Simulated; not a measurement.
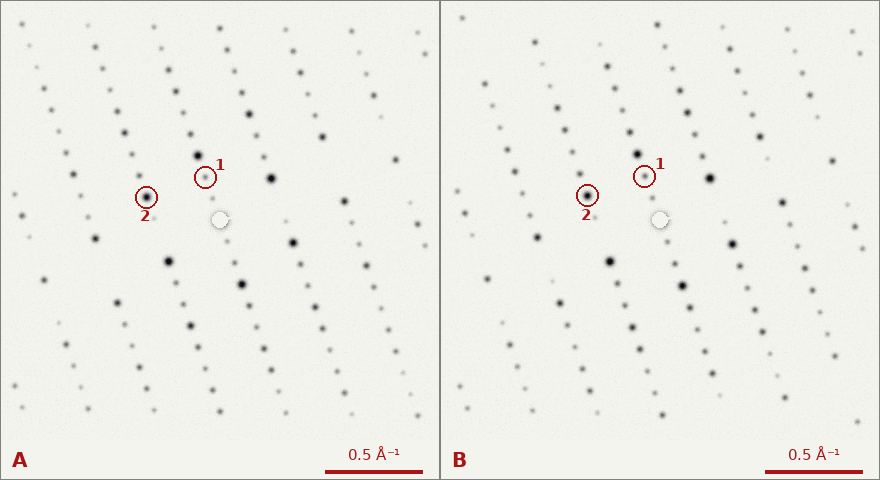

Kinematic electron diffraction patterns (300 kV, B = 0.5 Å², same scale) along [110] of the run's own cell, for the start and the end of one relaxation of Sn3H2 with the program, DFT PBE, scalar-relativistic, plane waves, PAW. k mesh 12×12×6. The start is a generated model structure, and the relaxation ends in the nearest stationary point of its symmetry, not necessarily the ground state. Spot 1 is 0 0 -2 and spot 2 is -1 1 -2 in both.

Start structure:

```yaml
crystal:
  lattice:
    - [3.67329, 0.00000, 0.00000]
    - [-1.83665, 3.18116, 0.00000]
    - [0.00000, 0.00000, 8.34116]
  atoms:
    - { symbol: Sn, position: [0.00000, 0.00000, 0.00000] }
    - { symbol: Sn, position: [0.33333, 0.66667, 0.70129] }
    - { symbol: Sn, position: [0.66667, 0.33333, 0.29871] }
    - { symbol: H, position: [0.33333, 0.66667, 0.36822] }
    - { symbol: H, position: [0.66667, 0.33333, 0.63178] }
```

Which pattern belongs to the start structure, and which to the relaxed one?

B is the start: its cell gives d(1) = 4.171 Å, d(2) = 2.529 Å and an angle of 52.7°. A is the relaxed structure, with d(1) = 4.266 Å (+2.3 %), d(2) = 2.519 Å (-0.4 %) and 53.8°.

Name reflections whose intensity changes strongly on relaxation.

1 -1 -5 goes from 14 to 7.7 % of the strongest spot; 0 0 6 goes from 6.6 to 12 % of the strongest spot; 0 0 4 goes from 16 to 9.3 % of the strongest spot.

Summarise the relaxation behind the change.

The volume changed by -1.5 % to 19.20 Å³ an atom; with the mean shift removed, the atoms moved by up to 0.26 Å relative to the cell; the space group stayed P-3m1 (No. 164); the free energy fell by 2 meV an atom. Relaxed cell: a = 3.605 Å, b = 3.605 Å, c = 8.532 Å, α = 90.00°, β = 90.00°, γ = 120.00°.

Cost: the PBE cell relaxation behind this (5 atoms in its input) took 81 s (wall time) on one thread of Intel Xeon 6975P-C (Granite Rapids), with a peak memory of 0.52 GiB. Launch command: `dft run input.yaml --threads 1 --pin off --max-ram 2560MiB --backend cpu --events-out ev --progress --plain --runs-dir out`. The host was shared, and the program was a development build.
